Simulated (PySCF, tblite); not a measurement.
# C6H9NO: diradical character

Wanted: diradical character for C6H9NO (`CC(C)(C)[C]N=C=O`).

Programs: tblite 0.8.0 and PySCF 2.14.0, with routines of our own; each step states its level. All values are computed. Atoms count from 0.

## 1. The system as given

17 atoms, charge 0, high-spin multiplicity 3; geometry from: distance geometry.

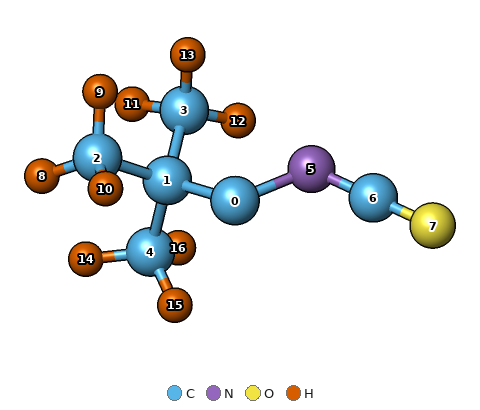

The starting geometry (carbon blue, nitrogen purple, oxygen yellow, hydrogen orange).

## 2. Geometry optimisation with GFN2-xTB, multiplicity 3

The job: settings as JSON, then the geometry in Å.

```
{"job": {"kind": "relax", "method": "GFN2-xTB"}, "charge": 0, "multiplicity": 3}
C      1.031700     0.036000     0.924900
C     -0.315000    -0.118800     0.276000
C     -1.347400     0.078700     1.368900
C     -0.591700     0.912700    -0.787000
C     -0.387400    -1.488800    -0.364400
N      1.980500     0.814600     0.157200
C      3.210800     0.744800     0.509700
O      4.395900     0.680400     0.870600
H     -2.223500    -0.561200     1.137800
H     -1.623800     1.158500     1.346900
H     -0.868200    -0.203400     2.329800
H     -1.572500     0.649800    -1.235900
H      0.179600     0.888600    -1.572800
H     -0.703900     1.915200    -0.325200
H     -1.363700    -1.904900    -0.115300
H      0.373700    -2.128100     0.133700
H     -0.175000    -1.474100    -1.461600
```

The run is started by

```console
OMP_NUM_THREADS=1 python exch_run.py task.json out
```

One launch serves the whole session: the jobs run in the order shown.

Log:

```text
step      E/eV     max force
  0    -659.44753    7.038
  1    -660.38292    8.602
  2    -660.23508   14.486
  3    -660.80508    2.473
  4    -660.88608    1.056
  5    -660.96759    1.407
  6    -661.09005    1.667
  7    -661.15445    1.351
  8    -661.21222    0.651
  9    -661.25084    0.630
 10    -661.27300    0.430
 11    -661.28480    0.262
 12    -661.29466    0.402
 13    -661.30397    0.427
 14    -661.31177    0.353
 15    -661.31837    0.235
 16    -661.32448    0.246
 17    -661.33003    0.341
 18    -661.33372    0.170
 19    -661.33640    0.123
 20    -661.34001    0.248
 21    -661.34481    0.303
 22    -661.34965    0.198
 23    -661.35434    0.197
 24    -661.35978    0.265
 25    -661.36760    0.463
 26    -661.37701    0.508
 27    -661.38474    0.317
 28    -661.39067    0.247
 29    -661.39585    0.565
 30    -661.40355    0.490
 31    -661.41528    0.334
 32    -661.42239    0.242
 33    -661.42774    0.250
 34    -661.43240    0.195
 35    -661.43737    0.217
 36    -661.44535    0.242
 37    -661.45160    0.182
 38    -661.45620    0.183
 39    -661.45773    0.119
 40    -661.46150    0.129
 41    -661.46301    0.113
 42    -661.46393    0.069
 43    -661.46449    0.053
 44    -661.46501    0.073
 45    -661.46533    0.056
 46    -661.46554    0.040
 47    -661.46580    0.046
 48    -661.46614    0.060
 49    -661.46652    0.073
 50    -661.46686    0.055
 51    -661.46713    0.045
 52    -661.46739    0.041
 53    -661.46764    0.039
 54    -661.46790    0.039
 55    -661.46818    0.045
 56    -661.46853    0.044
 57    -661.46897    0.072
 58    -661.46940    0.075
 59    -661.46971    0.045
 60    -661.46990    0.042
 61    -661.47003    0.041
 62    -661.47018    0.051
 63    -661.47038    0.053
 64    -661.47058    0.044
 65    -661.47074    0.025
 66    -661.47085    0.025
 67    -661.47093    0.026
 68    -661.47101    0.018
```

Hardware: 1 thread of Arm Neoverse N1, shared host.

Step by step: (not every step is listed) (the energy doesn't fall at every step)

| step | energy from step 0 (eV) | largest force (eV/Å) |
| --- | --- | --- |
| 0 | 0.0000 | 7.0376 |
| 1 | -0.9354 | 8.6020 |
| 2 | -0.7876 | 14.4855 |
| 3 | -1.3575 | 2.4731 |
| 4 | -1.4385 | 1.0561 |
| 5 | -1.5201 | 1.4067 |
| 6 | -1.6425 | 1.6666 |
| 7 | -1.7069 | 1.3509 |
| 8 | -1.7647 | 0.6506 |
| 13 | -1.8564 | 0.4268 |
| 18 | -1.8862 | 0.1704 |
| 23 | -1.9068 | 0.1965 |
| 28 | -1.9431 | 0.2471 |
| 33 | -1.9802 | 0.2498 |
| 38 | -2.0087 | 0.1827 |
| 43 | -2.0170 | 0.0532 |
| 48 | -2.0186 | 0.0604 |
| 53 | -2.0201 | 0.0388 |
| 58 | -2.0219 | 0.0746 |
| 63 | -2.0228 | 0.0532 |
| 64 | -2.0231 | 0.0435 |
| 65 | -2.0232 | 0.0251 |
| 66 | -2.0233 | 0.0252 |
| 67 | -2.0234 | 0.0258 |
| 68 | -2.0235 | 0.0180 |

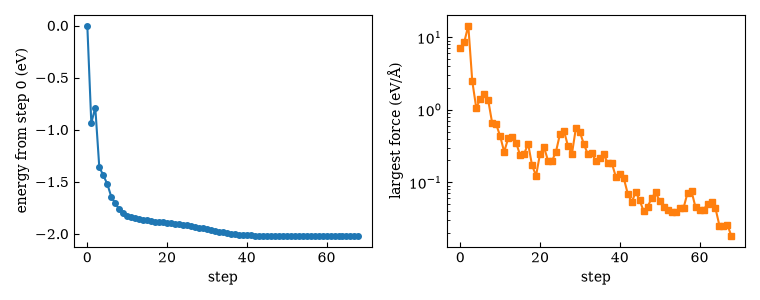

Energy and largest force along the relaxation.

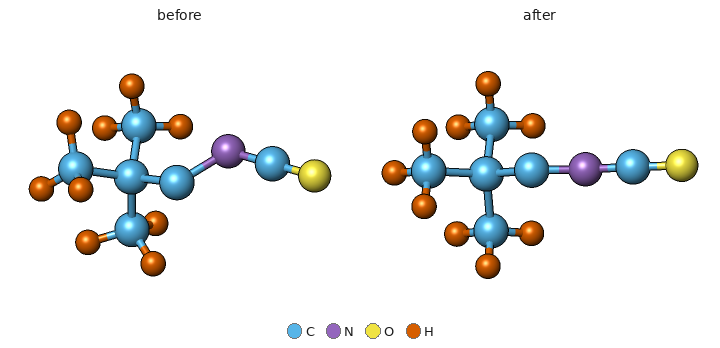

Before and after, at one scale.

Distances of close pairs at the start and the end, largest changes first:

| bond | before (Å) | after (Å) | change (Å) |
| --- | --- | --- | --- |
| C0–N5 | 1.448 | 1.267 | -0.181 |
| N5–C6 | 1.282 | 1.209 | -0.073 |
| C6–O7 | 1.241 | 1.177 | -0.063 |
| C0–C1 | 1.503 | 1.465 | -0.038 |
| C1–C3 | 1.507 | 1.542 | +0.035 |
| C4–H16 | 1.118 | 1.087 | -0.030 |
| C2–H9 | 1.115 | 1.087 | -0.028 |
| C1–C4 | 1.514 | 1.541 | +0.027 |

The end geometry stands in the next job.

## 3. Optimising the geometry at PBE0-D3(BJ)/def2-SVP, multiplicity 3

The job: settings as JSON, then the geometry in Å.

```
{"job": {"kind": "geom", "xc": "PBE0", "basis": "def2-SVP", "d3": "d3bj", "grid": 1, "mult": 3}, "charge": 0, "multiplicity": 3}
C      0.955489     0.328080     0.876849
C     -0.342130    -0.035781     0.302752
C     -1.414657     0.038678     1.397014
C     -0.689762     0.937017    -0.841889
C     -0.275601    -1.473242    -0.248850
N      2.127329     0.451774     0.411006
C      3.311578     0.689652     0.459379
O      4.467492     0.875316     0.333652
H     -2.389975    -0.209561     0.985383
H     -1.458414     1.039324     1.819844
H     -1.188088    -0.663158     2.196397
H     -1.648819     0.663899    -1.277387
H      0.071553     0.896002    -1.617487
H     -0.751672     1.957323    -0.471774
H     -1.244351    -1.754094    -0.656543
H     -0.014628    -2.173012     0.541319
H      0.470759    -1.544157    -1.036185
```

Log:

```text
step   0  E = -363.24878843  max force = 0.035544
step   1  E = -363.25245690  max force = 0.016432
step   2  E = -363.25304220  max force = 0.003115
step   3  E = -363.25314225  max force = 0.003392
step   4  E = -363.25318578  max force = 0.003024
step   5  E = -363.25326285  max force = 0.001551
step   6  E = -363.25328794  max force = 0.000607
step   7  E = -363.25329487  max force = 0.000294
optimisation converged
```

Wall time 3.8 min (1 thread of Arm Neoverse N1, shared host); peak memory 0.67 GiB.

Step by step:

| step | energy from step 0 (eV) | largest force component (eV/Å) |
| --- | --- | --- |
| 0 | 0.0000 | 1.8277 |
| 1 | -0.0998 | 0.8450 |
| 2 | -0.1158 | 0.1602 |
| 3 | -0.1185 | 0.1744 |
| 4 | -0.1197 | 0.1555 |
| 5 | -0.1218 | 0.0798 |
| 6 | -0.1224 | 0.0312 |
| 7 | -0.1226 | 0.0151 |

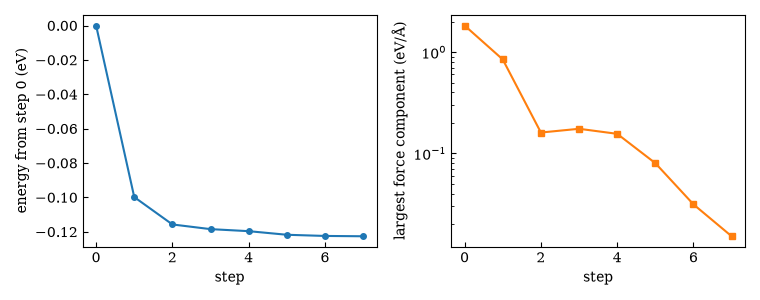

Energy and largest force along the relaxation.

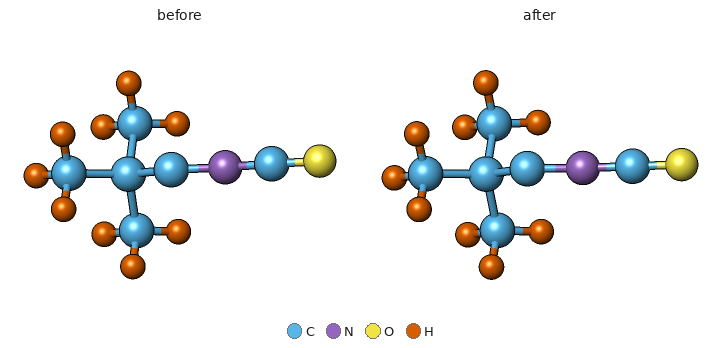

Before and after, at one scale.

Distances of close pairs at the start and the end, largest changes first:

| bond | before (Å) | after (Å) | change (Å) |
| --- | --- | --- | --- |
| C0–N5 | 1.267 | 1.305 | +0.038 |
| C0–C1 | 1.465 | 1.494 | +0.029 |
| C4–H14 | 1.088 | 1.102 | +0.014 |
| C3–H11 | 1.088 | 1.102 | +0.014 |
| C4–H16 | 1.087 | 1.101 | +0.013 |
| C2–H8 | 1.087 | 1.101 | +0.013 |
| C3–H12 | 1.088 | 1.101 | +0.013 |
| C2–H9 | 1.087 | 1.100 | +0.013 |

The end geometry stands in the next job.

| at the end point | value |
| --- | --- |
| point group (found at 0.08 Å tolerance) | Cs |
| dipole moment (D) | n/a |
| ⟨S²⟩ | 2.019 |

## 4. Relaxing the molecule at PBE0-D3(BJ)/def2-SVP, multiplicity 1 (broken symmetry allowed)

The job: settings as JSON, then the geometry in Å.

```
{"job": {"kind": "geom", "xc": "PBE0", "basis": "def2-SVP", "d3": "d3bj", "grid": 1, "mult": 1, "from_first": true, "bs": true}, "charge": 0, "multiplicity": 1}
C      0.923094     0.379047     0.994185
C     -0.359459    -0.020366     0.340520
C     -1.478534     0.025599     1.383664
C     -0.667372     0.957092    -0.805386
C     -0.217691    -1.446182    -0.216017
N      2.127741     0.460343     0.499956
C      3.305041     0.616296     0.314923
O      4.451304     0.758018     0.091636
H     -2.435708    -0.267793     0.925984
H     -1.590826     1.038653     1.797664
H     -1.269932    -0.661886     2.216829
H     -1.600873     0.666410    -1.313312
H      0.141498     0.956658    -1.551868
H     -0.785518     1.983245    -0.427062
H     -1.149716    -1.753086    -0.716969
H     -0.006529    -2.164703     0.589778
H      0.599582    -1.503286    -0.951046
```

Log:

```text
step   0  E = -363.23587508  max force = 0.015409
step   1  E = -363.23605792  max force = 0.004501
step   2  E = -363.23608808  max force = 0.000693
step   3  E = -363.23609067  max force = 0.000528
step   4  E = -363.23609339  max force = 0.000273
optimisation converged
```

Wall time 2.8 min (1 thread of Arm Neoverse N1, shared host); peak memory 0.67 GiB.

Relaxation path:

| step | energy from step 0 (eV) | largest force component (eV/Å) |
| --- | --- | --- |
| 0 | 0.0000 | 0.7924 |
| 1 | -0.0050 | 0.2315 |
| 2 | -0.0058 | 0.0356 |
| 3 | -0.0059 | 0.0272 |
| 4 | -0.0059 | 0.0140 |

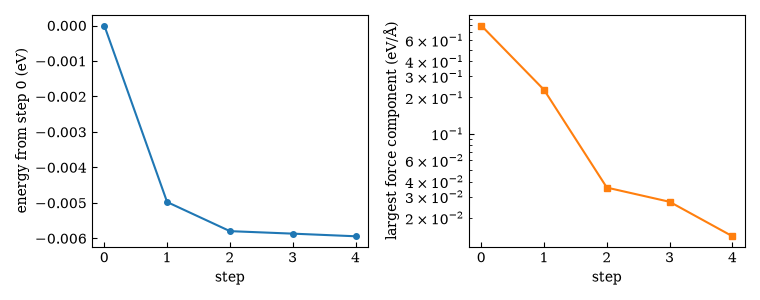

Energy and force, step by step.

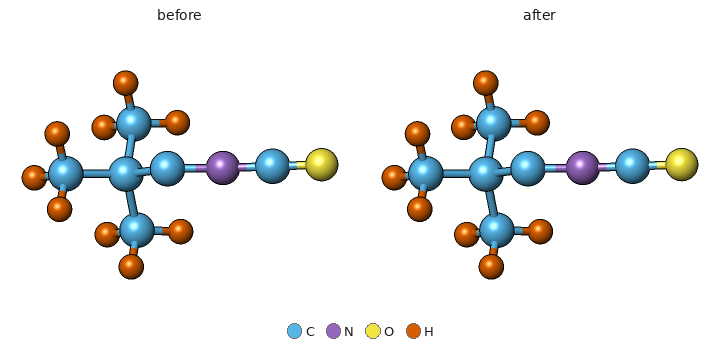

Before and after, at one scale.

Close pairs (by a distance rule), those that changed most:

| bond | before (Å) | after (Å) | change (Å) |
| --- | --- | --- | --- |
| C0–N5 | 1.305 | 1.291 | -0.013 |
| N5–C6 | 1.202 | 1.206 | +0.004 |
| C6–O7 | 1.176 | 1.178 | +0.002 |
| C1–C4 | 1.537 | 1.538 | +0.001 |
| C1–C3 | 1.537 | 1.538 | +0.001 |
| C0–C1 | 1.494 | 1.495 | +0.001 |
| C1–C2 | 1.531 | 1.530 | -0.000 |
| C4–H14 | 1.102 | 1.102 | +0.000 |

The end geometry:

| atom | x (Å) | y (Å) | z (Å) |
| --- | --- | --- | --- |
| C0 | 0.9299 | 0.3762 | 0.9778 |
| C1 | -0.3604 | -0.0215 | 0.3367 |
| C2 | -1.4764 | 0.0266 | 1.3824 |
| C3 | -0.6713 | 0.9555 | -0.8101 |
| C4 | -0.2223 | -1.4486 | -0.2200 |
| N5 | 2.1306 | 0.4625 | 0.5101 |
| C6 | 3.3131 | 0.6215 | 0.3333 |
| O7 | 4.4624 | 0.7656 | 0.1194 |
| H8 | -2.4354 | -0.2644 | 0.9268 |
| H9 | -1.5835 | 1.0397 | 1.7970 |
| H10 | -1.2657 | -0.6612 | 2.2145 |
| H11 | -1.6098 | 0.6666 | -1.3103 |
| H12 | 0.1324 | 0.9496 | -1.5620 |
| H13 | -0.7827 | 1.9826 | -0.4326 |
| H14 | -1.1585 | -1.7547 | -0.7142 |
| H15 | -0.0060 | -2.1659 | 0.5854 |
| H16 | 0.5897 | -1.5062 | -0.9608 |

| at the end point | value |
| --- | --- |
| point group (found at 0.08 Å tolerance) | Cs |
| dipole moment (D) | n/a |
| ⟨S²⟩ | 1.012 |

## 5. Diradical character: CASSCF and SC-NEVPT2/def2-SVP (2,2), geometry of multiplicity 3

The job, as its differences from that of step 4:

```diff
@@ -1,2 +1,2 @@
-{"job": {"kind": "geom", "xc": "PBE0", "basis": "def2-SVP", "d3": "d3bj", "grid": 1, "mult": 1, "from_first": true, "bs": true}, "charge": 0, "multiplicity": 1}
+{"job": {"kind": "cas", "basis": "def2-SVP", "active": "magnetic"}, "charge": 0, "high_spin_multiplicity": 3}
 C      0.923094     0.379047     0.994185
```

Level: CASSCF and SC-NEVPT2/def2-SVP spin states, gas phase.

Log:

```text
start orbitals: natural orbitals of the high-spin HF determinant (converged)
active space: 2 electrons in 2 orbitals, 29 closed; orbitals optimised for multiplicities 3 1
macro   0  E = -361.3836777216  dE =  0.000e+00  |g| = 1.918e-01
macro   1  E = -361.3882799287  dE = -4.602e-03  |g| = 5.662e-02
macro   2  E = -361.3890756192  dE = -7.957e-04  |g| = 3.220e-02
macro   3  E = -361.3892299823  dE = -1.544e-04  |g| = 1.459e-02
macro   4  E = -361.3892785721  dE = -4.859e-05  |g| = 6.903e-03
macro   5  E = -361.3892862485  dE = -7.676e-06  |g| = 4.270e-03
macro   6  E = -361.3892877165  dE = -1.468e-06  |g| = 1.331e-03
macro   7  E = -361.3892878948  dE = -1.783e-07  |g| = 5.112e-04
macro   8  E = -361.3892879205  dE = -2.566e-08  |g| = 2.005e-04
CASSCF converged, mean energy = -361.3892879205
2S+1 = 3  root 0  E(CAS) = -361.39562389  E(NEVPT2) = -362.52996278  occupations 1.000 1.000
2S+1 = 1  root 0  E(CAS) = -361.38295195  E(NEVPT2) = -362.52171762  occupations 1.869 0.131
2S+1 = 1  root 1  E(CAS) = -361.31186631  E(NEVPT2) = -362.47586778  occupations 1.002 0.998
2S+1 = 1  root 2  E(CAS) = -361.21386920  E(NEVPT2) = -362.39364297  occupations 1.869 0.131
D(spin-spin) = 0.6124 cm-1, E/D = 0.151
D(spin-orbit) = 0.1535 cm-1, D(total) = 0.7659 cm-1, E/D = 0.121
```

It took 25 s on 1 thread of Arm Neoverse N1, shared host; peak memory 0.44 GiB.

From this job:

| quantity | value |
| --- | --- |
| low less high spin (NEVPT2) | 5.2 kcal/mol |
| diradical index y0 | 0.13 |
| zero-field D | 0.766 cm⁻¹ |

Mulliken spin populations of the high-spin state:

C0 1.75; C1 0.01; C2 0.00; C3 0.01; C4 0.01; N5 0.03; C6 0.12; O7 0.06; H8 0.00; H9 0.00; H10 0.00; H11 0.00; H12 0.00; H13 0.00; H14 0.00; H15 0.00; H16 0.00

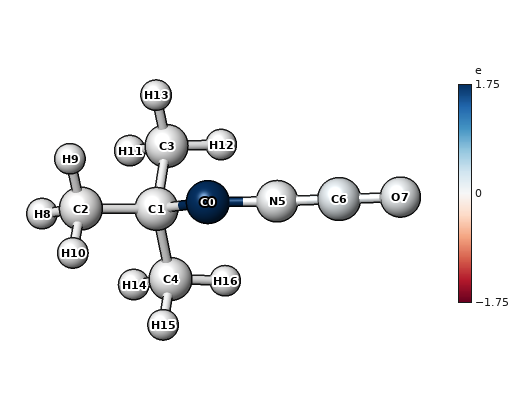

Mulliken spin populations of the high-spin state, as colours on the atoms.

Orbitals, density, ELF and potential are computed afterwards from the orbital file.

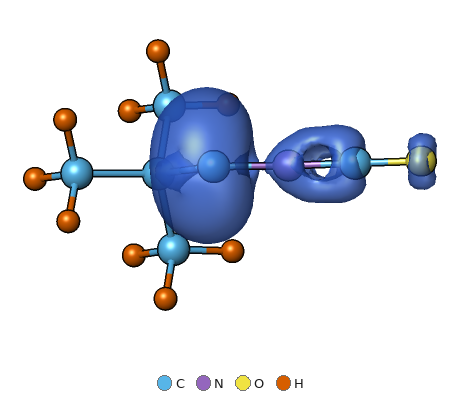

Spin density at ±0.05 e/Å³ (alpha excess blue, beta excess red).

## 6. Diradical character: CASSCF and SC-NEVPT2/def2-SVP (4,4), geometry of multiplicity 3

The job, as its differences from that of step 5:

```diff
@@ -1,2 +1,2 @@
-{"job": {"kind": "cas", "basis": "def2-SVP", "active": "magnetic"}, "charge": 0, "high_spin_multiplicity": 3}
+{"job": {"kind": "cas", "basis": "def2-SVP", "active": "natural", "max": 8}, "charge": 0, "high_spin_multiplicity": 3}
 C      0.923094     0.379047     0.994185
```

With the program's defaults for keys left out, this is: CASSCF and SC-NEVPT2/def2-SVP spin states, gas phase.

Log:

```text
start orbitals: natural orbitals of the high-spin HF determinant (converged)
active space: 4 electrons in 4 orbitals, 28 closed; orbitals optimised for multiplicities 3 1
macro   0  E = -361.3987136585  dE =  0.000e+00  |g| = 1.837e-01
macro   1  E = -361.4041646305  dE = -5.451e-03  |g| = 4.787e-02
macro   2  E = -361.4052634620  dE = -1.099e-03  |g| = 2.755e-02
macro   3  E = -361.4054904145  dE = -2.270e-04  |g| = 1.372e-02
macro   4  E = -361.4056934536  dE = -2.030e-04  |g| = 1.697e-02
macro   5  E = -361.4057512308  dE = -5.778e-05  |g| = 1.212e-02
macro   6  E = -361.4057822026  dE = -3.097e-05  |g| = 4.598e-03
macro   7  E = -361.4057856008  dE = -3.398e-06  |g| = 2.764e-03
macro   8  E = -361.4057867446  dE = -1.144e-06  |g| = 1.102e-03
macro   9  E = -361.4057870666  dE = -3.219e-07  |g| = 4.781e-04
macro  10  E = -361.4057872274  dE = -1.608e-07  |g| = 4.545e-04
macro  11  E = -361.4057876118  dE = -3.844e-07  |g| = 1.039e-03
...
macro  47  E = -361.4082892456  dE = -4.390e-07  |g| = 7.626e-04
macro  48  E = -361.4082896846  dE = -4.390e-07  |g| = 6.080e-04
macro  49  E = -361.4082900252  dE = -3.407e-07  |g| = 4.436e-04
macro  50  E = -361.4082903753  dE = -3.501e-07  |g| = 6.013e-04
macro  51  E = -361.4082909070  dE = -5.316e-07  |g| = 9.690e-04
macro  52  E = -361.4082917599  dE = -8.529e-07  |g| = 1.327e-03
macro  53  E = -361.4082922589  dE = -4.990e-07  |g| = 7.079e-04
macro  54  E = -361.4082926023  dE = -3.434e-07  |g| = 3.761e-04
macro  55  E = -361.4082926726  dE = -7.033e-08  |g| = 3.182e-04
macro  56  E = -361.4082927585  dE = -8.590e-08  |g| = 2.538e-04
CASSCF converged, mean energy = -361.4082927585
2S+1 = 3  root 0  E(CAS) = -361.41327466  E(NEVPT2) = -362.52207328  occupations 1.968 1.000 0.999 0.033
2S+1 = 3  root 1  E(CAS) = -361.09007354  E(NEVPT2) = -362.28332242  occupations 1.629 1.110 0.964 0.297
2S+1 = 1  root 0  E(CAS) = -361.40331085  E(NEVPT2) = -362.51716134  occupations 1.971 1.879 0.116 0.035
2S+1 = 1  root 1  E(CAS) = -361.33112693  E(NEVPT2) = -362.47081329  occupations 1.968 1.013 0.985 0.033
2S+1 = 1  root 2  E(CAS) = -361.23543742  E(NEVPT2) = -362.40000969  occupations 1.971 1.887 0.119 0.022
D(spin-spin) = 0.6289 cm-1, E/D = 0.147
D(spin-orbit) = 0.2594 cm-1, D(total) = 0.8883 cm-1, E/D = 0.104
```

Wall time 30 s (1 thread of Arm Neoverse N1, shared host); peak memory 0.39 GiB.

Key values:

| quantity | value |
| --- | --- |
| low less high spin (NEVPT2) | 3.1 kcal/mol |
| diradical index y0 | 0.12 |
| zero-field D | 0.888 cm⁻¹ |

## 7. Diradical character: CASSCF and SC-NEVPT2/def2-SVP (6,6), geometry of multiplicity 3

The job, as its differences from that of step 6:

```diff
@@ -1,2 +1,2 @@
-{"job": {"kind": "cas", "basis": "def2-SVP", "active": "natural", "max": 8}, "charge": 0, "high_spin_multiplicity": 3}
+{"job": {"kind": "cas", "basis": "def2-SVP", "active": "natural", "max": 8, "thr": 0.006, "orbitals": "low"}, "charge": 0, "high_spin_multiplicity": 3}
 C      0.923094     0.379047     0.994185
```

Level: CASSCF and SC-NEVPT2/def2-SVP spin states, gas phase.

Log:

```text
start orbitals: natural orbitals of the high-spin HF determinant (converged)
active space: 6 electrons in 6 orbitals, 27 closed; orbitals optimised for multiplicities 1
macro   0  E = -361.4215434147  dE =  0.000e+00  |g| = 2.948e-01
macro   1  E = -361.4399801663  dE = -1.844e-02  |g| = 8.327e-02
macro   2  E = -361.4443962443  dE = -4.416e-03  |g| = 8.451e-02
macro   3  E = -361.4459148156  dE = -1.519e-03  |g| = 3.969e-02
macro   4  E = -361.4466851526  dE = -7.703e-04  |g| = 2.527e-02
macro   5  E = -361.4469501276  dE = -2.650e-04  |g| = 2.216e-02
macro   6  E = -361.4470245470  dE = -7.442e-05  |g| = 9.660e-03
macro   7  E = -361.4470412335  dE = -1.669e-05  |g| = 4.121e-03
macro   8  E = -361.4470450817  dE = -3.848e-06  |g| = 2.813e-03
macro   9  E = -361.4470461697  dE = -1.088e-06  |g| = 1.103e-03
macro  10  E = -361.4470463865  dE = -2.169e-07  |g| = 5.155e-04
macro  11  E = -361.4470464294  dE = -4.287e-08  |g| = 2.645e-04
CASSCF converged, mean energy = -361.4470464294
2S+1 = 3  root 0  E(CAS) = -361.39327902  E(NEVPT2) = -362.48351123  occupations 1.967 1.959 0.999 0.998 0.042 0.036
2S+1 = 3  root 1  E(CAS) = -361.13217395  E(NEVPT2) = -362.28462230  occupations 1.923 1.843 1.106 0.930 0.172 0.025
2S+1 = 1  root 0  E(CAS) = -361.44704643  E(NEVPT2) = -362.50570252  occupations 1.964 1.963 1.908 0.089 0.049 0.027
2S+1 = 1  root 1  E(CAS) = -361.26604427  E(NEVPT2) = -362.44432764  occupations 1.963 1.953 1.002 0.999 0.045 0.038
2S+1 = 1  root 2  E(CAS) = -361.13939139  E(NEVPT2) = -362.33618747  occupations 1.955 1.804 1.441 0.599 0.152 0.050
D(spin-spin) = -0.7651 cm-1, E/D = 0.269
D(spin-orbit) = -0.0395 cm-1, D(total) = -0.7453 cm-1, E/D = 0.249
```

It took 19 s on 1 thread of Arm Neoverse N1, shared host; peak memory 0.4 GiB.

J and the spin gap of this run are not to be taken as properties: the orbitals were optimised for multiplicity 1 alone, so the other state lies too high.

(Part 1 of 3 ends here.)
